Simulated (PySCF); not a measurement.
## Si₅H₁₂: NMR shielding calculation

- system: Si₅H₁₂, SMILES [SiH3][SiH2][SiH2][SiH2][SiH3]
- method: GIAO WP04/pcSseg-1 NMR shielding, non-relativistic, IEF-PCM chloroform (PySCF 2.14.0)

The geometry comes from this level: PBE0-D3(BJ)/def2-SVP. Figures and captions count atoms from 1; the log counts them from 0 in places.

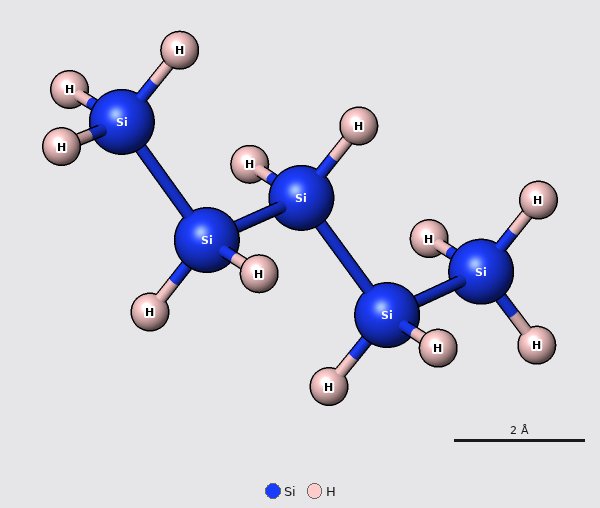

The structure (ball-and-stick view, seen at a tilt).

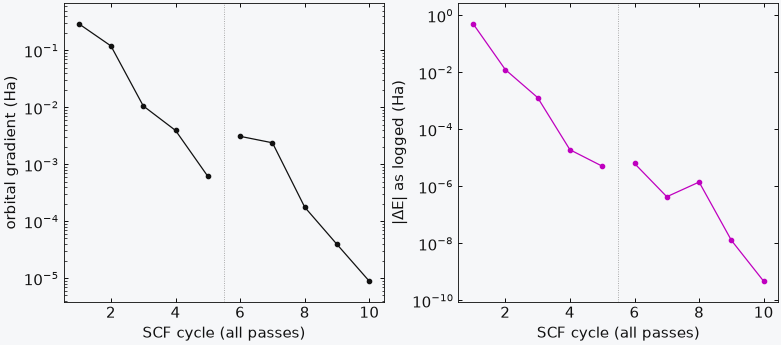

Convergence of the self-consistent field: orbital gradient and size of the energy change against the SCF cycle. The dotted line marks the change from a coarse to the final integration grid. The first 5 cycles use a coarse grid, the final grid takes over at cycle 6, and the field converges after 10 cycles in all.

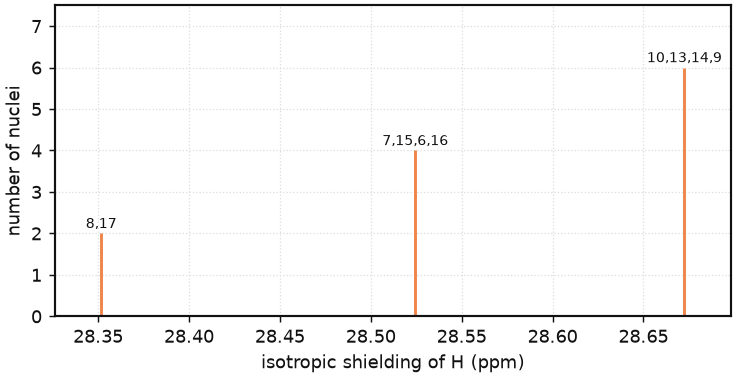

Isotropic shieldings of the hydrogen nuclei in this fixed geometry, labelled by atom number; shielding grows to the right, so chemical shift grows to the left. The least shielded is H8 (28.4 ppm), the most shielded H12 (28.7 ppm).

The input and output of the run follow.

Input file
```
{"job": {"xc": "WP04", "basis": "pcSseg-1", "solvent": "chloroform", "kind": "nmr", "pop": false}, "charge": 0, "multiplicity": 1}
Si     3.829430     0.484216     0.157138
Si     1.844961     0.096014    -1.027547
Si     0.031314    -0.056560     0.451681
Si    -1.965675    -0.443929    -0.712332
Si    -3.765937    -0.592822     0.782458
H      4.071272    -0.643471     1.109314
H      3.701400     1.752115     0.941242
H      5.003108     0.600948    -0.761026
H      1.593345     1.211951    -1.993380
H      1.948597    -1.179933    -1.804720
H     -0.084897     1.215918     1.233220
H      0.269819    -1.172864     1.420966
H     -2.189934     0.676792    -1.679820
H     -1.834689    -1.715357    -1.492336
H     -3.525295    -1.713975     1.743072
H     -3.879111     0.682434     1.555511
H     -5.054705    -0.838886     0.066648
```

The first line tells a small driver script what to run in PySCF; the rest is the geometry in Å.

Run as:
```bash
OMP_NUM_THREADS=1 python <driver script> task.json out
```

Log
```
coarse grid: 15560 points
cycle   1  E = -1471.2992241080  dE = -5.087e-01  |g| = 2.950e-01  |ddm| = 3.628e+00
cycle   2  E = -1471.3116760948  dE = -1.245e-02  |g| = 1.198e-01  |ddm| = 5.165e-01
cycle   3  E = -1471.3129791186  dE = -1.303e-03  |g| = 1.061e-02  |ddm| = 1.115e-01
cycle   4  E = -1471.3129984163  dE = -1.930e-05  |g| = 3.935e-03  |ddm| = 1.956e-02
cycle   5  E = -1471.3130035270  dE = -5.111e-06  |g| = 6.149e-04  |ddm| = 6.371e-03
final grid: 124096 points
cycle   6  E = -1471.3396143096  dE = -6.368e-06  |g| = 3.103e-03  |ddm| = 1.573e-02
cycle   7  E = -1471.3396147428  dE = -4.332e-07  |g| = 2.390e-03  |ddm| = 6.966e-03
cycle   8  E = -1471.3396161622  dE = -1.419e-06  |g| = 1.769e-04  |ddm| = 3.438e-03
cycle   9  E = -1471.3396161750  dE = -1.279e-08  |g| = 3.928e-05  |ddm| = 3.394e-04
cycle  10  E = -1471.3396161754  dE = -4.704e-10  |g| = 8.867e-06  |ddm| = 6.733e-05
converged SCF energy = -1471.3396161754

GIAO shielding tensors (ppm)
atom      isotropic    diamagn.    paramagn.     s11        s22        s33       span
  0 Si     423.087     881.387    -458.301    414.328    416.866    438.066     23.738
  1 Si     425.347     884.845    -459.498    417.576    422.462    436.003     18.428
  2 Si     424.600     886.392    -461.792    416.482    420.675    436.643     20.162
  3 Si     425.359     884.832    -459.473    417.811    422.301    435.965     18.154
  4 Si     423.080     881.360    -458.281    414.297    416.855    438.086     23.789
  5 H       28.525      29.875      -1.350     25.469     27.047     33.060      7.590
  6 H       28.521      30.007      -1.485     25.452     27.072     33.040      7.588
  7 H       28.351      27.858       0.493     25.173     26.081     33.798      8.626
  8 H       28.657      31.687      -3.030     25.257     27.340     33.375      8.117
  9 H       28.653      31.533      -2.880     25.259     27.332     33.368      8.108
 10 H       28.706      33.584      -4.878     25.037     27.902     33.180      8.143
 11 H       28.708      33.444      -4.736     25.039     27.902     33.182      8.143
 12 H       28.654      31.671      -3.016     25.255     27.341     33.368      8.113
 13 H       28.656      31.527      -2.870     25.256     27.342     33.371      8.115
 14 H       28.523      29.859      -1.336     25.461     27.056     33.053      7.592
 15 H       28.528      29.983      -1.455     25.465     27.063     33.056      7.591
 16 H       28.353      27.829       0.524     25.176     26.084     33.798      8.622
```

Summary

- outcome: converged
- total energy: −1471.339616 hartree
- HOMO: −8.55 eV
- LUMO: −2.16 eV
- dipole moment: 0.15 D
- isotropic shielding, Si: 423.1 to 425.4 ppm
- isotropic shielding, H: 28.4 to 28.7 ppm
- hardware: 1 CPU thread, shared host
- wall time: 20 s
- peak memory: 1.1 GiB

Hardware used: one thread of Arm Neoverse V1. The machine was shared with other jobs.
